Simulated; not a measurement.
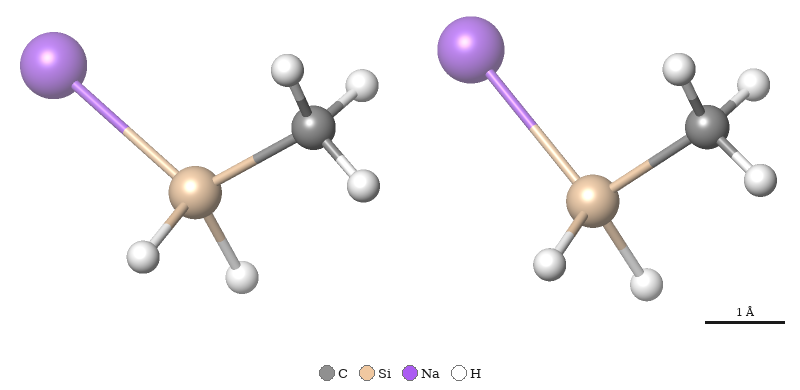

Two geometries of CH$_{5}$NaSi, drawn at one scale. One is the start of a relaxation, the other its converged end. The picture is a ball-and-stick view, seen at a tilt.

Method: RKS PBE0-D4/def2-TZVP. (force threshold 0.005 eV/Å; at most 200 steps)

Which one is relaxed?

Answer. The left one is the relaxed one. After 5 geometry steps the energy has fallen by 1.21 kcal/mol. Largest force component: 0.38 eV/Å at the start, 0.0032 eV/Å at the end. The largest move after the best rigid fit is that of the Na atom, 0.32 Å. Largest moves by element: Na 0.32 Å, H 0.13 Å, Si 0.11 Å, C 0.09 Å. Near-neighbour distances that change, for instance: H–Si 1.485 → 1.508 Å, Na–Si 2.751 → 2.765 Å, C–H 1.088 → 1.093 Å. Bond angles that change, for instance: C–Si–Na 105.8° → 118.5°, Na–Si–H 120.6° → 112.6°.

Timing: the PBE0-D4/def2-TZVP relaxation behind this (8 atoms in its input) took 21 s of wall time on 2 threads of Arm Neoverse V1. The host was shared with other jobs. The program was a development build.
